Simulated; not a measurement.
# Structure: Bismuthene 3 layers

Bismuthene 3 layers; a = 4.363 Å in the plane. The picture shows the structure after relaxing cell and atoms with PBE with D4 dispersion.

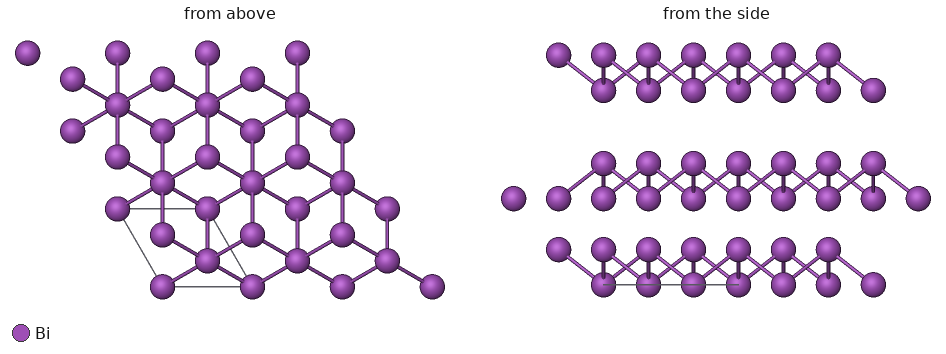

Three layers lie on one another. The gap between them, from the highest nuclei of one to the lowest of the next, measures 2.47 or 3.55 Å, and no bonds cross it. The closest atoms on its two sides are 3.53 Å apart. Each Bi has three Bi neighbours, 3.04 Å away.

The run (cell relaxation, PBE-D4, Bi, 6 atoms, k-mesh 12×12×1, cutoff 420 eV) took 2.9 min on 4 threads of Arm Neoverse V2, shared host.
